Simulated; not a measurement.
## Nudged elastic band, with input and output: C₂H₈AlF

The run: nudged elastic band of C₂H₈AlF. Method and program: RKS BHLYP/6-31G*.

It belongs to a series of runs on one base structure; here: band between the two ends. Figures and captions count atoms from 1; the log counts them from 0 in places.

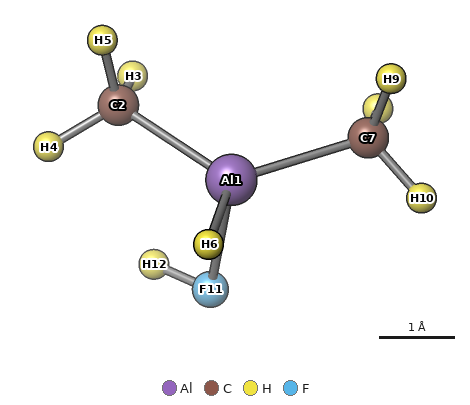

**Figure 1.** The starting structure (ball-and-stick view, seen at a tilt; atoms are numbered from 1 in the order of the input). Sticks mark near contacts. Bond lengths as drawn: Al–C 1.96 to 1.98 Å, Al–F 2.09 Å, Al–H 1.59 Å, C–H 1.09 Å and F–H 0.93 Å.

## Input file
```yaml
crystal:
  periodic: [false, false, false]
  atoms:
    - { symbol: Al, position_ang: [-0.047237, -0.101193, 0.208494] }
    - { symbol: C, position_ang: [-0.11593, 0.102125, 2.181485] }
    - { symbol: H, position_ang: [-1.03623, -0.266577, 2.638526] }
    - { symbol: H, position_ang: [0.724883, -0.353546, 2.711119] }
    - { symbol: H, position_ang: [-0.067055, 1.161666, 2.437642] }
    - { symbol: H, position_ang: [1.368284, 0.105026, -0.484453] }
    - { symbol: C, position_ang: [-1.68742, 0.103251, -0.848805] }
    - { symbol: H, position_ang: [-2.573873, -0.274124, -0.33924] }
    - { symbol: H, position_ang: [-1.877198, 1.155522, -1.068324] }
    - { symbol: H, position_ang: [-1.622263, -0.40431, -1.811225] }
    - { symbol: F, position_ang: [0.018935, -2.171195, 0.470457] }
    - { symbol: H, position_ang: [0.049003, -2.216345, 1.403822] }
basis:
  gaussian: { orbitals: "6-31G*" }
hamiltonian:
  xc: { name: BHLYP }
neb:
  order_check: false
  images: 5
  f_tol: 0.03
  max_iterations: 60
  final_atoms:
    - { symbol: Al, position_ang: [0.08882323, -0.62171801, -0.54985716] }
    - { symbol: C, position_ang: [-0.14877466, -0.21969077, 2.53870067] }
    - { symbol: H, position_ang: [-1.20634224, 0.01703933, 2.57125133] }
    - { symbol: H, position_ang: [0.25390577, -0.23311799, 3.54547352] }
    - { symbol: H, position_ang: [0.37991144, 0.54780851, 1.97652046] }
    - { symbol: H, position_ang: [1.41076586, 0.21722109, -0.72014859] }
    - { symbol: C, position_ang: [-1.70919651, 0.034872, -0.88761867] }
    - { symbol: H, position_ang: [-2.46765169, -0.52726015, -0.34685852] }
    - { symbol: H, position_ang: [-1.81003212, 1.08492327, -0.6175255] }
    - { symbol: H, position_ang: [-1.95026731, -0.04264044, -1.94833497] }
    - { symbol: F, position_ang: [0.297099, -2.21471736, -0.16000486] }
    - { symbol: H, position_ang: [-0.00434176, -1.2024195, 2.0979003] }
  initial_path:
    images:
      - { positions_ang: [[-0.047237, -0.101193, 0.208494], [-0.11593, 0.102125, 2.181485], [-1.03623, -0.266577, 2.638526], [0.724883, -0.353546, 2.711119], [-0.067055, 1.161666, 2.437642], [1.368284, 0.105026, -0.484453], [-1.68742, 0.103251, -0.848805], [-2.573873, -0.274124, -0.33924], [-1.877198, 1.155522, -1.068324], [-1.622263, -0.40431, -1.811225], [0.018935, -2.171195, 0.470457], [0.049003, -2.216345, 1.403822]] }
      - { positions_ang: [[-0.02754289, -0.07543808, 0.13944103], [-0.07900134, 0.06941027, 2.228025], [-1.02943685, -0.26843978, 2.6548713], [0.72962449, -0.47708698, 2.70936359], [0.03968716, 1.11499328, 2.51885802], [1.36817944, 0.04609678, -0.57904697], [-1.68701344, 0.07309271, -0.89808341], [-2.47404903, -0.48227558, -0.47974695], [-2.00721831, 1.07465662, -0.94764771], [-1.57322645, -0.25464156, -1.90277891], [-0.08769723, -2.07394051, 0.52994796], [-0.03840655, -1.90612717, 1.52629505]] }
      - { positions_ang: [[-0.00784878, -0.04968316, 0.07038805], [-0.04207268, 0.03669555, 2.27456499], [-1.0226437, -0.27030257, 2.6712166], [0.73436598, -0.60062796, 2.70760818], [0.14642932, 1.06832056, 2.60007404], [1.36807488, -0.01283244, -0.67364094], [-1.68660689, 0.04293443, -0.94736182], [-2.37422505, -0.69042717, -0.62025389], [-2.13723861, 0.99379124, -0.82697141], [-1.52418991, -0.10497311, -1.99433283], [-0.19432947, -1.97668601, 0.58943893], [-0.12581609, -1.59590934, 1.64876809]] }
      - { positions_ang: [[0.01184533, -0.02392824, 0.00133508], [-0.00514403, 0.00398082, 2.32110499], [-1.01585055, -0.27216535, 2.68756191], [0.73910747, -0.72416894, 2.70585277], [0.25317148, 1.02164783, 2.68129006], [1.36797032, -0.07176167, -0.76823492], [-1.68620033, 0.01277614, -0.99664023], [-2.27440108, -0.89857875, -0.76076084], [-2.26725892, 0.91292586, -0.70629512], [-1.47515336, 0.04469533, -2.08588674], [-0.3009617, -1.87943152, 0.64892989], [-0.21322564, -1.28569151, 1.77124114]] }
      - { positions_ang: [[0.03750463, -0.2231915, -0.18239567], [-0.0530209, -0.07057638, 2.39363688], [-1.07934778, -0.17576379, 2.64879172], [0.57737357, -0.56048529, 2.98572636], [0.29541814, 0.86370139, 2.44636686], [1.3822355, 0.02456592, -0.75220614], [-1.69386573, 0.02014143, -0.96029971], [-2.33881795, -0.77480588, -0.6227934], [-2.11484999, 0.97025833, -0.67670525], [-1.63352468, 0.01558341, -2.04003615], [-0.10160814, -1.99119347, 0.37928497], [-0.14359768, -1.25793417, 1.88012753]] }
      - { positions_ang: [[0.06316393, -0.42245476, -0.36612641], [-0.10089778, -0.14513357, 2.46616877], [-1.14284501, -0.07936223, 2.61002153], [0.41563967, -0.39680164, 3.26559994], [0.33766479, 0.70575495, 2.21144366], [1.39650068, 0.12089351, -0.73617736], [-1.70153112, 0.02750671, -0.92395919], [-2.40323482, -0.65103301, -0.48482596], [-1.96244105, 1.0275908, -0.64711538], [-1.79189599, -0.01352851, -1.99418556], [0.09774543, -2.10295541, 0.10964006], [-0.07396972, -1.23017684, 1.98901392]] }
      - { positions_ang: [[0.08882323, -0.62171801, -0.54985716], [-0.14877466, -0.21969077, 2.53870067], [-1.20634224, 0.01703933, 2.57125133], [0.25390577, -0.23311799, 3.54547352], [0.37991144, 0.54780851, 1.97652046], [1.41076586, 0.21722109, -0.72014859], [-1.70919651, 0.034872, -0.88761867], [-2.46765169, -0.52726015, -0.34685852], [-1.81003212, 1.08492327, -0.6175255], [-1.95026731, -0.04264044, -1.94833497], [0.297099, -2.21471736, -0.16000486], [-0.00434176, -1.2024195, 2.0979003]] }
```

Run on 1 thread of Arm Neoverse V2, 24 GiB of memory available, shared host.

Launched with:
```bash
dft run input.yaml --threads 1 --pin off --max-ram 2048MiB --backend cpu --events-out ev --progress --plain --runs-dir out
```

## What the program printed
```
Engine: dft, aarch64-unknown-linux-gnu
Functional definition: BHLYP
  parameter a = 0.5
  exchange = (1 - a)*b88_x + a*exact_x
  correlation = lyp_c
907 factors; integrals over basis functions are off by at most 4.4e-4 eV
mean field evaluation 1: about -11509.6261 eV, gradient 5.1e1 eV
mean field evaluation 2: about -11511.4441 eV, gradient 4.2e1 eV
mean field evaluation 4: about -11515.4595 eV, gradient 8.3e-1 eV
mean field evaluation 8: about -11515.4861 eV, gradient 9.0e-3 eV
mean field -11515.48605710 eV, -423.1863071218 hartree, gradient 1.8e-5 eV, S^2 0.000000; 0 other end points of the search recorded, 0 dependent functions left out
the calculation of the forces begins
reference -11515.48622347 eV, -423.1863132356 hartree; 21, 21 occupied and 59, 59 virtual orbitals, 907 factors
907 factors; integrals over basis functions are off by at most 5.0e-4 eV
mean field evaluation 16: about -11511.9724 eV, gradient 5.3e1 eV
mean field -11517.58553265 eV, -423.2634614250 hartree, gradient 4.2e-5 eV, S^2 0.000000; 0 other end points of the search recorded, 0 dependent functions left out
[... from here on the field's lines of each further geometry are left out, up to the last ...]
NEB iter   1: max|band force component| = 5.611e0 eV/Å  barrier→ = 1.6418 eV  barrier← = 3.7412 eV  Δτ_max = 0.2000 Å  (169 SCF iters)
NEB iter   2: max|band force component| = 2.631e0 eV/Å  barrier→ = 0.7200 eV  barrier← = 2.8195 eV  Δτ_max = 0.2000 Å  (138 SCF iters)
NEB iter   3: max|band force component| = 2.910e0 eV/Å  barrier→ = 0.2551 eV  barrier← = 2.3546 eV  Δτ_max = 0.1006 Å  (138 SCF iters)
NEB iter   4: max|band force component| = 3.033e0 eV/Å  barrier→ = 0.1497 eV  barrier← = 2.2492 eV  Δτ_max = 0.0502 Å  (139 SCF iters)
NEB iter   5: max|band force component| = 2.740e0 eV/Å  barrier→ = 0.1328 eV  barrier← = 2.2323 eV  Δτ_max = 0.0999 Å  (138 SCF iters)
NEB iter   6: max|band force component| = 1.988e0 eV/Å  barrier→ = 0.1083 eV  barrier← = 2.2078 eV  Δτ_max = 0.1988 Å  (139 SCF iters)
NEB iter   7: max|band force component| = 1.042e0 eV/Å  barrier→ = 0.0611 eV  barrier← = 2.1606 eV  Δτ_max = 0.1979 Å  (135 SCF iters)
NEB iter   8: max|band force component| = 3.864e-1 eV/Å  barrier→ = 0.0457 eV  barrier← = 2.1451 eV  CI = image 2  Δτ_max = 0.1981 Å  (134 SCF iters)
NEB iter   9: max|band force component| = 2.054e-1 eV/Å  barrier→ = 0.0614 eV  barrier← = 2.1609 eV  CI = image 2  Δτ_max = 0.1985 Å  (132 SCF iters)
NEB iter  10: max|band force component| = 6.917e-1 eV/Å  barrier→ = 0.0638 eV  barrier← = 2.1633 eV  CI = image 2  Δτ_max = 0.1006 Å  (131 SCF iters)
NEB iter  11: max|band force component| = 2.741e-1 eV/Å  barrier→ = 0.0591 eV  barrier← = 2.1586 eV  CI = image 2  Δτ_max = 0.2000 Å  (135 SCF iters)
NEB iter  12: max|band force component| = 3.226e0 eV/Å  barrier→ = 0.0453 eV  barrier← = 2.1448 eV  CI = image 2  Δτ_max = 0.0999 Å  (129 SCF iters)
NEB iter  13: max|band force component| = 5.299e-1 eV/Å  barrier→ = 0.0347 eV  barrier← = 2.1342 eV  CI = image 2  Δτ_max = 0.1987 Å  (139 SCF iters)
NEB iter  14: max|band force component| = 2.541e-1 eV/Å  barrier→ = 0.0182 eV  barrier← = 2.1177 eV  CI = image 2  Δτ_max = 0.1789 Å  (133 SCF iters)
NEB iter  15: max|band force component| = 1.401e0 eV/Å  barrier→ = 0.0168 eV  barrier← = 2.1163 eV  CI = image 1  Δτ_max = 0.0892 Å  (134 SCF iters)
NEB iter  16: max|band force component| = 2.752e-1 eV/Å  barrier→ = 0.0229 eV  barrier← = 2.1224 eV  CI = image 2  Δτ_max = 0.1785 Å  (136 SCF iters)
NEB iter  17: max|band force component| = 1.395e0 eV/Å  barrier→ = 0.0161 eV  barrier← = 2.1156 eV  CI = image 1  Δτ_max = 0.0899 Å  (132 SCF iters)
NEB iter  18: max|band force component| = 4.181e-1 eV/Å  barrier→ = 0.0450 eV  barrier← = 2.1444 eV  CI = image 2  Δτ_max = 0.1830 Å  (137 SCF iters)
NEB iter  19: max|band force component| = 1.600e0 eV/Å  barrier→ = 0.0157 eV  barrier← = 2.1152 eV  CI = image 1  Δτ_max = 0.0913 Å  (137 SCF iters)
NEB iter  20: max|band force component| = 4.139e-1 eV/Å  barrier→ = 0.0352 eV  barrier← = 2.1346 eV  CI = image 2  Δτ_max = 0.1784 Å  (131 SCF iters)
NEB iter  21: max|band force component| = 2.401e-1 eV/Å  barrier→ = 0.0186 eV  barrier← = 2.1181 eV  CI = image 2  Δτ_max = 0.1521 Å  (131 SCF iters)
NEB iter  22: max|band force component| = 1.610e-1 eV/Å  barrier→ = 0.0142 eV  barrier← = 2.1136 eV  CI = image 2  Δτ_max = 0.0363 Å  (131 SCF iters)
NEB iter  23: max|band force component| = 1.006e-1 eV/Å  barrier→ = 0.0132 eV  barrier← = 2.1126 eV  CI = image 2  Δτ_max = 0.1453 Å  (124 SCF iters)
NEB iter  24: max|band force component| = 1.819e-1 eV/Å  barrier→ = 0.0165 eV  barrier← = 2.1160 eV  CI = image 2  Δτ_max = 0.0734 Å  (133 SCF iters)
NEB iter  25: max|band force component| = 1.563e-1 eV/Å  barrier→ = 0.0178 eV  barrier← = 2.1173 eV  CI = image 2  Δτ_max = 0.0735 Å  (136 SCF iters)
NEB iter  26: max|band force component| = 1.591e-1 eV/Å  barrier→ = 0.0184 eV  barrier← = 2.1179 eV  CI = image 2  Δτ_max = 0.0368 Å  (127 SCF iters)
NEB iter  27: max|band force component| = 1.263e-1 eV/Å  barrier→ = 0.0180 eV  barrier← = 2.1174 eV  CI = image 2  Δτ_max = 0.0512 Å  (118 SCF iters)
NEB iter  28: max|band force component| = 3.476e-2 eV/Å  barrier→ = 0.0171 eV  barrier← = 2.1166 eV  CI = image 2  Δτ_max = 0.0380 Å  (121 SCF iters)
the calculation of the forces begins
reference -11517.57990059 eV, -423.2632544506 hartree; 21, 21 occupied and 59, 59 virtual orbitals, 907 factors
907 factors; integrals over basis functions are off by at most 4.5e-4 eV
mean field evaluation 1152: about -11515.4690 eV, gradient 6.1e-5 eV
mean field -11515.46897574 eV, -423.1856793933 hartree, gradient 2.4e-5 eV, S^2 0.000000; 1 other end points of the search recorded, 0 dependent functions left out
the calculation of the forces begins
reference -11515.46914202 eV, -423.1856855041 hartree; 21, 21 occupied and 59, 59 virtual orbitals, 907 factors
NEB iter  29: max|band force component| = 1.673e-2 eV/Å  barrier→ = 0.0171 eV  barrier← = 2.1166 eV  CI = image 2  Δτ_max = 0.0000 Å  (234 SCF iters)
```

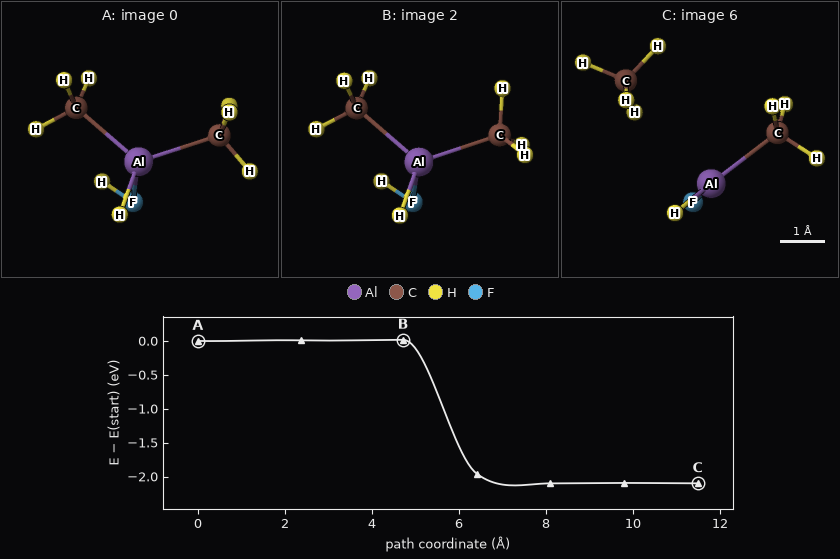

**Figure 2.** Images of the last band (counted from 0; ball-and-stick, seen at a tilt) above the energy along the path; the line is a cubic interpolation that uses the forces. The highest image is number 2, 0.017 eV above the start and 2.117 eV above the end (the climbing image); the end lies 2.099 eV below the start. The path is 11.49 Å long. The band converged in 29 iterations.

```
Total energy: -11515.46914202 eV, -423.1856855041 hartree
Atom 0 at    -0.056448    -0.377317     0.168829 Å, force     0.016243    -0.011907    -0.001630 eV/Å
Atom 1 at     0.099590     0.346617     2.010421 Å, force    -0.014499     0.001031     0.006583 eV/Å
Atom 2 at    -0.848382     0.402971     2.549009 Å, force    -0.000446     0.003097     0.001939 eV/Å
Atom 3 at     0.814209    -0.178760     2.649549 Å, force     0.002625    -0.002748    -0.007121 eV/Å
Atom 4 at     0.468586     1.372433     1.962670 Å, force     0.001766     0.000486    -0.000055 eV/Å
Atom 5 at     1.296211    -0.799555    -0.550695 Å, force     0.000869     0.003126    -0.004054 eV/Å
Atom 6 at    -1.663155     0.022859    -0.889601 Å, force    -0.005593    -0.000058    -0.002055 eV/Å
Atom 7 at    -1.447210     0.104618    -1.953619 Å, force     0.006698     0.000005    -0.001442 eV/Å
Atom 8 at    -2.423739    -0.751881    -0.783611 Å, force    -0.002585    -0.002367     0.005723 eV/Å
Atom 9 at    -2.129254     0.958435    -0.580742 Å, force    -0.002525     0.002436     0.000580 eV/Å
Atom 10 at    -0.543280    -2.234945     1.006361 Å, force    -0.003837     0.016748     0.012597 eV/Å
Atom 11 at    -0.433230    -2.025176     1.910927 Å, force     0.001284    -0.009847    -0.011065 eV/Å
Dipole moment:    -0.154443    -0.237791     0.507711 e Å
this run last wrote the band of iteration 29 to [file]
```

## The last band as extended XYZ (Å, eV, eV/Å)
```
12
Properties=species:S:1:pos:R:3:forces:R:3 image=0 energy=-11515.48606
Al   -0.0472   -0.1012    0.2085    0.0015  -0.0004   0.0010
C    -0.1159    0.1021    2.1815   -0.0014   0.0001  -0.0006
H    -1.0362   -0.2666    2.6385    0.0009   0.0001   0.0000
H     0.7249   -0.3535    2.7111   -0.0006   0.0003  -0.0008
H    -0.0671    1.1617    2.4376   -0.0001  -0.0006   0.0000
H     1.3683    0.1050   -0.4845    0.0000   0.0011  -0.0006
C    -1.6874    0.1033   -0.8488   -0.0071   0.0031  -0.0068
H    -2.5739   -0.2741   -0.3392    0.0065   0.0044  -0.0054
H    -1.8772    1.1555   -1.0683    0.0017  -0.0116   0.0018
H    -1.6223   -0.4043   -1.8112   -0.0017   0.0048   0.0106
F     0.0189   -2.1712    0.4705   -0.0001  -0.0004   0.0089
H     0.0490   -2.2163    1.4038    0.0003  -0.0010  -0.0081
12
Properties=species:S:1:pos:R:3:forces:R:3 image=1 energy=-11515.47747
Al   -0.0427   -0.2358    0.1838   -0.0043   0.0011  -0.0006
C    -0.0060    0.2355    2.1112   -0.0001  -0.0009   0.0008
H    -0.9251   -0.0075    2.6496    0.0010   0.0027  -0.0023
H     0.8292   -0.2023    2.6626    0.0002   0.0003   0.0016
H     0.1136    1.3145    2.2212    0.0042   0.0002  -0.0023
H     1.3589   -0.3630   -0.5548    0.0001  -0.0036   0.0008
C    -1.6689    0.0776   -0.8720    0.0002  -0.0009  -0.0010
H    -2.0009   -0.8293   -1.3795    0.0044   0.0089  -0.0051
H    -2.5051    0.4333   -0.2709    0.0012  -0.0108  -0.0043
H    -1.4952    0.8181   -1.6531   -0.0057   0.0012   0.0096
F    -0.2917   -2.2384    0.7359    0.0002  -0.0001  -0.0014
H    -0.2322   -2.1624    1.6654   -0.0015   0.0018   0.0041
12
Properties=species:S:1:pos:R:3:forces:R:3 image=2 energy=-11515.46898
Al   -0.0564   -0.3773    0.1688    0.0162  -0.0119  -0.0016
C     0.0996    0.3466    2.0104   -0.0145   0.0010   0.0066
H    -0.8484    0.4030    2.5490   -0.0004   0.0031   0.0019
H     0.8142   -0.1788    2.6495    0.0026  -0.0027  -0.0071
H     0.4686    1.3724    1.9627    0.0018   0.0005  -0.0001
H     1.2962   -0.7996   -0.5507    0.0009   0.0031  -0.0041
C    -1.6632    0.0229   -0.8896   -0.0056  -0.0001  -0.0021
H    -1.4472    0.1046   -1.9536    0.0067   0.0000  -0.0014
H    -2.4237   -0.7519   -0.7836   -0.0026  -0.0024   0.0057
H    -2.1293    0.9584   -0.5807   -0.0025   0.0024   0.0006
F    -0.5433   -2.2349    1.0064   -0.0038   0.0167   0.0126
H    -0.4332   -2.0252    1.9109    0.0013  -0.0098  -0.0111
12
Properties=species:S:1:pos:R:3:forces:R:3 image=3 energy=-11517.44376
Al   -0.1563   -0.9457   -0.1435   -0.0470  -0.2663  -0.1538
C     0.0132    0.0994    2.3361   -0.0463  -0.1244   0.1702
H    -0.8574    0.5158    2.8262   -0.0036   0.0353   0.1433
H     0.8429   -0.0012    3.0232    0.0182   0.0801   0.1780
H     0.3291    0.8066    1.5683   -0.0765  -0.2817  -0.1827
H     1.3599   -0.7220   -0.4926    0.0321   0.0619   0.0173
C    -1.6755   -0.0251   -0.9341   -0.0057  -0.0126  -0.0091
H    -1.4945    0.1302   -1.9975   -0.0330   0.0261  -0.0173
H    -2.5527   -0.6627   -0.8417   -0.0657   0.0398  -0.0314
H    -1.9319    0.9441   -0.5108    0.0808  -0.0119   0.0449
F    -0.5031   -2.3754    0.6412    0.0347  -0.0745  -0.1973
H    -0.2398   -0.9237    2.0247    0.1119   0.5282   0.0380
12
Properties=species:S:1:pos:R:3:forces:R:3 image=4 energy=-11517.58600
Al   -0.0367   -0.9047   -0.4894   -0.0011  -0.0055   0.0009
C    -0.0337    0.0367    2.4740   -0.0033   0.0087  -0.0013
H    -1.0385    0.4432    2.4262    0.0019  -0.0004   0.0009
H     0.3511    0.1399    3.4831   -0.0006  -0.0016   0.0024
H     0.6210    0.5930    1.8056    0.0005  -0.0045   0.0001
H     1.3744   -0.3045   -0.8477   -0.0006   0.0004   0.0000
C    -1.7456   -0.0570   -0.8612    0.0063  -0.0027   0.0069
H    -2.0793   -0.2915   -1.8724   -0.0013   0.0008  -0.0041
H    -2.5286   -0.3896   -0.1832   -0.0024   0.0001  -0.0002
H    -1.6778    1.0275   -0.7940   -0.0022   0.0014  -0.0026
F    -0.0243   -2.4333    0.1400   -0.0001   0.0056  -0.0028
H    -0.0480   -1.0195    2.2185    0.0028  -0.0021  -0.0001
12
Properties=species:S:1:pos:R:3:forces:R:3 image=5 energy=-11517.57972
Al    0.0161   -0.7539   -0.5697    0.0000  -0.0005   0.0006
C    -0.0688   -0.0897    2.5759    0.0001   0.0000   0.0001
H    -1.1056    0.2238    2.6395    0.0001   0.0001   0.0005
H     0.3705   -0.0899    3.5679    0.0004   0.0001  -0.0001
H     0.4887    0.6106    1.9572   -0.0003   0.0000  -0.0003
H     1.3838   -0.0143   -0.8181    0.0002   0.0000   0.0000
C    -1.7460   -0.0269   -0.9516   -0.0006   0.0007  -0.0016
H    -2.4419   -0.7941   -1.2854    0.0004   0.0001  -0.0002
H    -2.1804    0.4297   -0.0623   -0.0001  -0.0005   0.0002
H    -1.7035    0.7455   -1.7177    0.0001  -0.0001   0.0007
F     0.1325   -2.3040   -0.0083   -0.0001   0.0002   0.0000
H    -0.0114   -1.0967    2.1721   -0.0001   0.0001  -0.0001
12
Properties=species:S:1:pos:R:3:forces:R:3 image=6 energy=-11517.58553
Al    0.0888   -0.6217   -0.5499   -0.0078  -0.0003   0.0260
C    -0.1488   -0.2197    2.5387    0.0022  -0.0049  -0.0118
H    -1.2063    0.0170    2.5713   -0.0192   0.0043   0.0093
H     0.2539   -0.2331    3.5455   -0.0018   0.0006   0.0206
H     0.3799    0.5478    1.9765    0.0108  -0.0038  -0.0101
H     1.4108    0.2172   -0.7201   -0.0032  -0.0026  -0.0063
C    -1.7092    0.0349   -0.8876    0.0044  -0.0010  -0.0030
H    -2.4677   -0.5273   -0.3469    0.0091  -0.0015  -0.0016
H    -1.8100    1.0849   -0.6175    0.0027  -0.0015  -0.0030
H    -1.9503   -0.0426   -1.9483   -0.0074   0.0029  -0.0018
F     0.2971   -2.2147   -0.1600    0.0026   0.0003  -0.0130
H    -0.0043   -1.2024    2.0979    0.0079   0.0074  -0.0054
```

## Results in brief

- outcome: converged
- highest image above the start: 0.017 eV
- highest image above the end: 2.117 eV
- wall time: 8.3 min
- peak memory: 0.16 GiB

## Remarks

Whether the highest image is a saddle point, and of what order, was not checked.
